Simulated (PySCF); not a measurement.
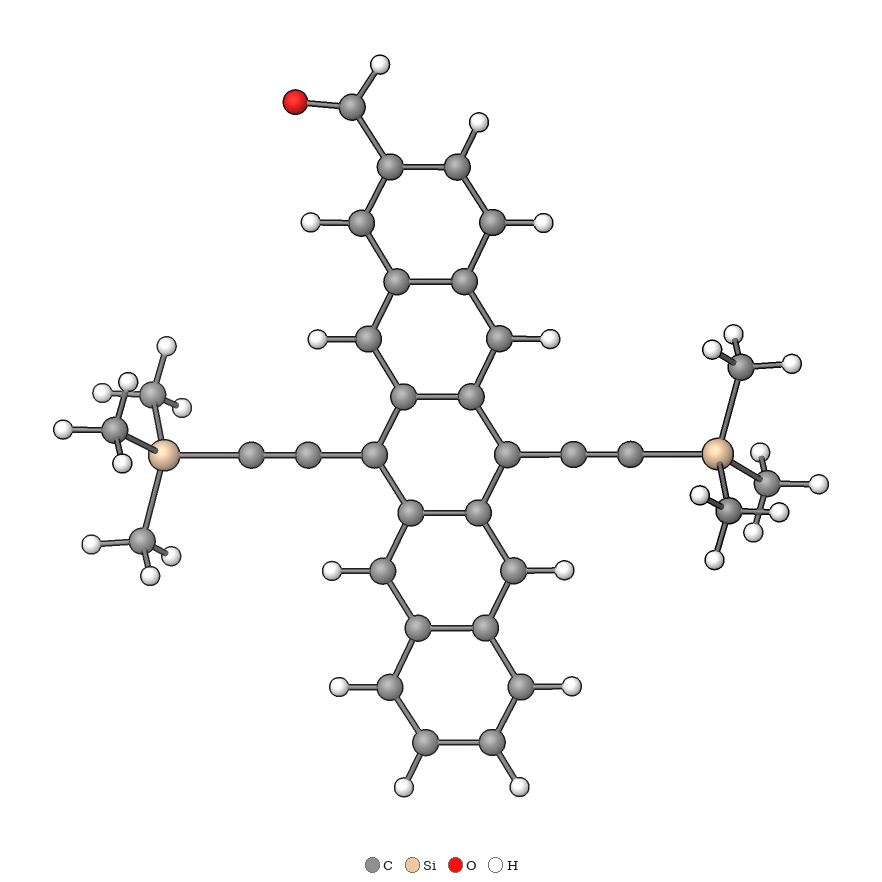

The computed structure is the end point of a GFN2-xTB optimisation. No frequency run is at hand to confirm it as a minimum. Method: BHandHLYP/6-31G* in cyclohexane (IEF-PCM) (PySCF 2.14.0). Excitations: vertical, Tamm–Dancoff approximation.

What does the calculation give?

The species is C₃₃H₃₀OSi₂ (`C[Si](C)(C)C#Cc1c2cc3ccccc3cc2c(C#C[Si](C)(C)C)c2cc3cc(C=O)ccc3cc12`).
- dipole moment: 4.39 D
- HOMO energy (Kohn–Sham orbital): −5.41 eV
- LUMO energy (Kohn–Sham orbital): −2.18 eV
- HOMO–LUMO gap: 3.23 eV
- lowest vertical singlet excitation: 2.05 eV
- its oscillator strength: 0.393
- brightest of the 8 lowest singlets: 4.16 eV
- its oscillator strength: 0.56

The geometry is semi-empirical. Around Si such bond lengths and angles can be off by a tenth of an ångström or more and by several degrees, and values that hang on the shape move with them.

The PySCF run behind this (66 atoms in its input) took 5.4 min on 2 threads of Arm Neoverse N1, with a peak memory of 1.7 GiB. The host was shared, so the time is rough.
